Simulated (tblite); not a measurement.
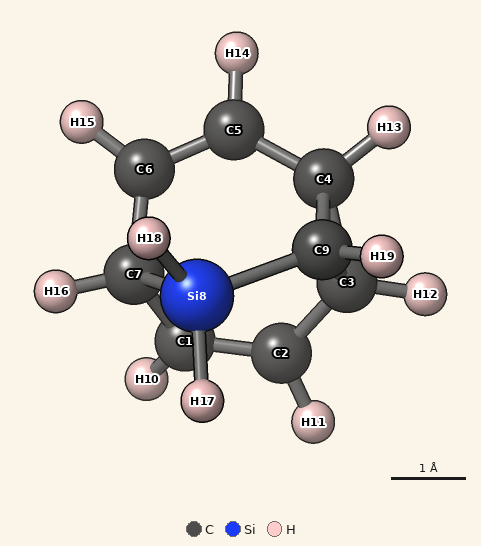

**Figure 1.** The starting structure (ball-and-stick view, seen at a tilt; atoms are numbered from 1 in the order of the input).

# Run report: C₈H₁₀Si, geometry relaxation

C₈H₁₀Si, SMILES C1=C[C@@H]2[C@@H]3C=C[C@H]1[SiH2][C@H]23, computed with GFN2-xTB geometry optimisation, gas phase (tblite 0.8.0).

## The input
```
{"job": {"xc": "GFN2-xTB", "basis": "xTB", "kind": "relax"}, "charge": 0, "multiplicity": 1}
C      0.349300    -0.086700    -1.815700
C     -0.016300     1.027300    -1.186800
C     -0.433800     1.086800     0.217500
C     -0.868400    -0.062500     1.023700
C     -0.986300    -1.424800     0.550600
C     -0.188000    -2.021600    -0.335100
C      0.843700    -1.223000    -1.008900
Si     1.858200    -0.408100     0.373800
C      0.478700     0.515900     1.242800
H      0.254600    -0.143900    -2.907300
H      0.024600     1.965900    -1.754200
H     -0.998700     2.017800     0.454500
H     -1.579200     0.173100     1.875900
H     -1.812100    -2.053300     0.912500
H     -0.318100    -3.087800    -0.523200
H      1.485900    -1.898000    -1.584700
H      2.793900     0.556800    -0.200000
H      2.471800    -1.435300     1.196000
H      0.729500     1.183200     2.083800
```

The first line tells a small driver script what to run in tblite; the rest is the geometry in Å.

Launched with:
```bash
OMP_NUM_THREADS=1 python <driver script> task.json out
```

## Output
```
step      E/eV     max force
  0    -649.39163    2.522
  1    -649.58776    0.876
  2    -649.64793    0.858
  3    -649.78317    1.049
  4    -649.84881    0.813
  5    -649.91309    0.814
  6    -649.98061    0.749
  7    -650.03643    0.776
  8    -650.07467    0.490
  9    -650.09721    0.293
 10    -650.11233    0.325
 11    -650.12695    0.417
 12    -650.14153    0.280
 13    -650.15444    0.309
 14    -650.16596    0.215
 15    -650.17422    0.217
 16    -650.17960    0.181
 17    -650.18455    0.194
 18    -650.19076    0.227
 19    -650.19850    0.279
 20    -650.20608    0.200
 21    -650.21225    0.187
 22    -650.21770    0.170
 23    -650.22268    0.179
 24    -650.22694    0.138
 25    -650.23000    0.118
 26    -650.23190    0.111
 27    -650.23334    0.091
 28    -650.23457    0.080
 29    -650.23546    0.059
 30    -650.23599    0.051
 31    -650.23634    0.046
 32    -650.23668    0.038
 33    -650.23701    0.042
 34    -650.23727    0.034
 35    -650.23746    0.031
 36    -650.23763    0.028
 37    -650.23779    0.030
 38    -650.23792    0.024
 39    -650.23801    0.020
 40    -650.23809    0.020
 41    -650.23818    0.025
 42    -650.23826    0.024
 43    -650.23833    0.017
 44    -650.23838    0.016
 45    -650.23843    0.019
 46    -650.23848    0.022
 47    -650.23852    0.015
 48    -650.23855    0.015
 49    -650.23858    0.013
 50    -650.23861    0.018
 51    -650.23865    0.019
 52    -650.23868    0.011
 53    -650.23869    0.010
 54    -650.23871    0.009
 55    -650.23873    0.012
 56    -650.23874    0.011
 57    -650.23875    0.008
 58    -650.23876    0.005
 59    -650.23876    0.004
 60    -650.23877    0.006
 61    -650.23877    0.006
 62    -650.23877    0.006
 63    -650.23878    0.005
 64    -650.23878    0.004
 65    -650.23878    0.004
 66    -650.23879    0.004
 67    -650.23879    0.004
 68    -650.23879    0.005
 69    -650.23880    0.004
 70    -650.23880    0.002
```

## Trajectory as extended XYZ (Å, eV, eV/Å), 6 of the 12 frames kept, from step=0 to step=70
```
19
Properties=species:S:1:pos:R:3:forces:R:3 step=0 energy=-649.39163
C     0.3493   -0.0867   -1.8157   -0.3060   0.0620  -0.4600
C    -0.0163    1.0273   -1.1868   -0.5090   0.5700  -0.8740
C    -0.4338    1.0868    0.2175   -0.2780   2.1100  -0.7370
C    -0.8684   -0.0625    1.0237   -1.3760  -0.4600   2.0630
C    -0.9863   -1.4248    0.5506   -0.7880  -1.5930  -0.3630
C    -0.1880   -2.0216   -0.3351   -0.7620   0.0150   0.4190
C     0.8437   -1.2230   -1.0089    1.0360  -0.9500  -0.2150
Si    1.8582   -0.4081    0.3738    0.2680   0.1410   0.2950
C     0.4787    0.5159    1.2428    1.7250   0.7720   0.7990
H     0.2546   -0.1439   -2.9073    0.7350   0.0350   0.4620
H     0.0246    1.9659   -1.7542   -0.8600  -0.3110   0.2060
H    -0.9987    2.0178    0.4545    0.6560  -0.4690  -0.1410
H    -1.5792    0.1731    1.8759    0.4840  -0.1970  -1.1740
H    -1.8121   -2.0533    0.9125    0.2570   0.5470   0.2690
H    -0.3181   -3.0878   -0.5232    0.0890   0.3930  -0.2280
H     1.4859   -1.8980   -1.5847   -0.1520   0.1520  -0.3330
H     2.7939    0.5568   -0.2000    0.1130   0.0010  -0.0180
H     2.4718   -1.4353    1.1960    0.0980  -0.1260   0.1850
H     0.7295    1.1832    2.0838   -0.4310  -0.6900  -0.1550
19
Properties=species:S:1:pos:R:3:forces:R:3 step=12 energy=-650.14153
C     0.4047   -0.0722   -1.7879   -0.0050   0.0090  -0.0120
C    -0.1542    0.9982   -1.2325   -0.1320  -0.1200   0.0260
C    -0.3957    1.1352    0.2126   -0.2630  -0.0660  -0.0620
C    -0.8485   -0.0552    1.0591   -0.1120   0.1140  -0.1350
C    -1.0247   -1.4132    0.5357    0.0010  -0.0260   0.0100
C    -0.2255   -1.9850   -0.3594   -0.0790   0.1670   0.0280
C     0.9063   -1.2349   -0.9839    0.0470  -0.0110  -0.1420
Si    1.9265   -0.4339    0.4175    0.1280  -0.1420  -0.0900
C     0.5318    0.5145    1.2194    0.2090   0.0700   0.0990
H     0.5593   -0.1200   -2.8581   -0.1030   0.0340   0.0290
H    -0.4928    1.8225   -1.8471   -0.0360  -0.0510   0.0000
H    -0.8584    2.0765    0.4892    0.0120   0.0230  -0.0120
H    -1.5766    0.2100    1.8205    0.0740  -0.0480   0.0380
H    -1.8250   -1.9665    1.0000   -0.1680  -0.1250  -0.1050
H    -0.3765   -3.0160   -0.6537   -0.0320   0.1020  -0.0260
H     1.4455   -1.9030   -1.6501    0.2130  -0.0590   0.0470
H     2.8832    0.5007   -0.1783    0.0790  -0.0070   0.0410
H     2.5237   -1.4419    1.2834    0.0350  -0.0580   0.1090
H     0.6859    1.0661    2.1290    0.1310   0.1920   0.1560
19
Properties=species:S:1:pos:R:3:forces:R:3 step=25 energy=-650.23000
C     0.3949   -0.0966   -1.7781    0.0160   0.0550  -0.0360
C    -0.2436    0.9319   -1.2285   -0.0300  -0.0080   0.0260
C    -0.4189    1.1122    0.2151    0.0460   0.0970   0.0250
C    -0.8085   -0.0580    1.1101    0.0490  -0.0400   0.0120
C    -1.0183   -1.3841    0.5176    0.0100  -0.0120  -0.0070
C    -0.2165   -1.9351   -0.3898   -0.0310   0.0140  -0.0620
C     0.9680   -1.2187   -0.9644   -0.0250   0.0100  -0.0470
Si    1.9725   -0.4456    0.4538   -0.0470   0.0460   0.0260
C     0.5733    0.5485    1.2055   -0.0350   0.0020   0.0150
H     0.4897   -0.1461   -2.8528   -0.0210  -0.0950  -0.0480
H    -0.6883    1.7005   -1.8489    0.0330  -0.0680  -0.0180
H    -0.8669    2.0640    0.4702   -0.0620   0.0600   0.0810
H    -1.5021    0.1785    1.9117    0.0400   0.0060  -0.0370
H    -1.9075   -1.9100    0.8404    0.0280  -0.0020   0.0280
H    -0.4497   -2.9114   -0.7929   -0.0100   0.0120   0.0020
H     1.5409   -1.8868   -1.6053    0.0190  -0.0330   0.0080
H     3.0111    0.4300   -0.0880    0.0580   0.0360  -0.0020
H     2.5055   -1.4580    1.3628   -0.0150  -0.0380   0.0440
H     0.7537    1.1664    2.0767   -0.0230  -0.0440  -0.0100
19
Properties=species:S:1:pos:R:3:forces:R:3 step=44 energy=-650.23838
C     0.3877   -0.0991   -1.7831   -0.0110  -0.0020   0.0030
C    -0.2489    0.9293   -1.2282   -0.0120   0.0010   0.0010
C    -0.4082    1.1254    0.2160    0.0020   0.0030   0.0040
C    -0.7927   -0.0574    1.1080   -0.0020   0.0040  -0.0100
C    -1.0051   -1.3794    0.5110    0.0020   0.0020  -0.0060
C    -0.2128   -1.9245   -0.4088    0.0100   0.0030   0.0040
C     0.9801   -1.2098   -0.9686    0.0110   0.0060   0.0000
Si    1.9765   -0.4420    0.4614    0.0060  -0.0040   0.0000
C     0.5810    0.5597    1.2049    0.0040  -0.0100   0.0050
H     0.4341   -0.1874   -2.8599    0.0010   0.0040   0.0030
H    -0.7199    1.6737   -1.8559   -0.0020   0.0100  -0.0120
H    -0.8711    2.0701    0.4800   -0.0050   0.0000   0.0060
H    -1.4862    0.1787    1.9083    0.0060  -0.0040  -0.0050
H    -1.8916   -1.9059    0.8390   -0.0010   0.0010   0.0000
H    -0.4578   -2.8910   -0.8277    0.0020  -0.0040   0.0110
H     1.5605   -1.8779   -1.6040   -0.0030  -0.0060   0.0010
H     3.0445    0.4199   -0.0530   -0.0030  -0.0080   0.0080
H     2.4649   -1.4643    1.3901   -0.0060  -0.0030  -0.0080
H     0.7541    1.1636    2.0858   -0.0010   0.0080  -0.0040
19
Properties=species:S:1:pos:R:3:forces:R:3 step=57 energy=-650.23875
C     0.3833   -0.0970   -1.7839   -0.0020  -0.0010  -0.0030
C    -0.2532    0.9318   -1.2297    0.0020   0.0020  -0.0020
C    -0.4083    1.1285    0.2147   -0.0040  -0.0030   0.0000
C    -0.7930   -0.0548    1.1047    0.0030  -0.0050   0.0050
C    -1.0024   -1.3786    0.5102    0.0000  -0.0010  -0.0020
C    -0.2075   -1.9250   -0.4066    0.0040   0.0000   0.0000
C     0.9810   -1.2061   -0.9711   -0.0020   0.0000  -0.0020
Si    1.9761   -0.4441    0.4626   -0.0020  -0.0020  -0.0040
C     0.5813    0.5611    1.2027   -0.0010   0.0010   0.0000
H     0.4264   -0.1862   -2.8606    0.0040  -0.0010  -0.0020
H    -0.7252    1.6751   -1.8585    0.0000   0.0010   0.0010
H    -0.8709    2.0727    0.4814   -0.0010   0.0010  -0.0010
H    -1.4862    0.1796    1.9055    0.0000   0.0010   0.0010
H    -1.8869   -1.9072    0.8405    0.0040   0.0010   0.0020
H    -0.4460   -2.8968   -0.8170   -0.0010   0.0060   0.0010
H     1.5608   -1.8731   -1.6085   -0.0010  -0.0010   0.0030
H     3.0530    0.4126   -0.0398    0.0010  -0.0010   0.0010
H     2.4521   -1.4768    1.3861   -0.0020  -0.0010   0.0010
H     0.7546    1.1663    2.0828   -0.0010   0.0020   0.0010
19
Properties=species:S:1:pos:R:3:forces:R:3 step=70 energy=-650.23880
C     0.3835   -0.0962   -1.7852   -0.0020   0.0000   0.0000
C    -0.2541    0.9317   -1.2306    0.0000   0.0010   0.0010
C    -0.4098    1.1275    0.2140    0.0000   0.0000   0.0010
C    -0.7922   -0.0552    1.1059    0.0000   0.0020  -0.0010
C    -1.0008   -1.3792    0.5119    0.0010   0.0010   0.0000
C    -0.2070   -1.9243   -0.4066   -0.0010   0.0010   0.0010
C     0.9807   -1.2053   -0.9722    0.0000   0.0000  -0.0010
Si    1.9754   -0.4445    0.4625    0.0000  -0.0010   0.0000
C     0.5814    0.5625    1.2019    0.0010   0.0000  -0.0010
H     0.4291   -0.1842   -2.8621    0.0010   0.0000   0.0010
H    -0.7257    1.6759   -1.8587    0.0000  -0.0010   0.0000
H    -0.8733    2.0715    0.4803    0.0000  -0.0010   0.0000
H    -1.4851    0.1796    1.9068    0.0000  -0.0010   0.0000
H    -1.8838   -1.9090    0.8441    0.0000   0.0000   0.0000
H    -0.4464   -2.8956   -0.8172    0.0010  -0.0010  -0.0010
H     1.5603   -1.8729   -1.6089    0.0010   0.0000  -0.0010
H     3.0555    0.4100   -0.0370   -0.0010  -0.0010   0.0000
H     2.4468   -1.4799    1.3855    0.0000   0.0010   0.0010
H     0.7547    1.1694    2.0809    0.0000  -0.0010  -0.0010
```

## Summary

```tsv
quantity	value
outcome	converged
total energy	−650.2388 eV
hardware	1 CPU thread, shared host
wall time	0.55 s
peak memory	0.18 GiB
```

Hardware used: one thread of Arm Neoverse V1. The machine was shared with other jobs.
